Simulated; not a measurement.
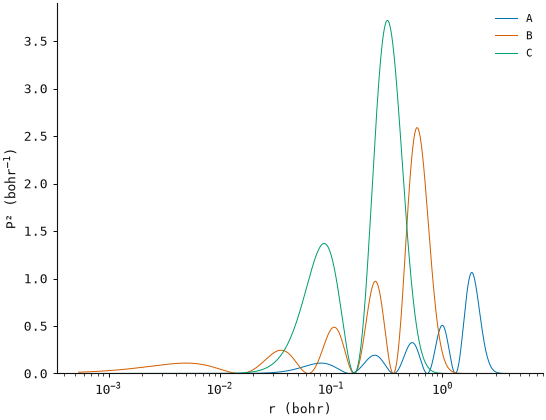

The Np³⁰⁺ ion in the configuration [Kr] 4d10 4f14 5s2 7d1 (high spin). The calculation used the in-house radial solver at this level: scalar-relativistic Kohn-Sham, BLYP, spin-polarised, spherical densities, point nucleus.

The plot shows the radial probability densities P² of 5s up, 4d up and 7d up.

> Which curve belongs to which orbital?

A is 7d up; B is 5s up; C is 4d up. 4d up: outer maximum at 0.320 bohr, ⟨r⟩ = 0.345 bohr, 1 node, eigenvalue −1589 eV; 5s up: outer maximum at 0.592 bohr, ⟨r⟩ = 0.600 bohr, 4 nodes, eigenvalue −1084 eV; 7d up: outer maximum at 1.83 bohr, ⟨r⟩ = 1.68 bohr, 4 nodes, eigenvalue −354.4 eV.

Time and hardware: the run behind this took 0.33 s of wall time on one thread (processor not recorded).
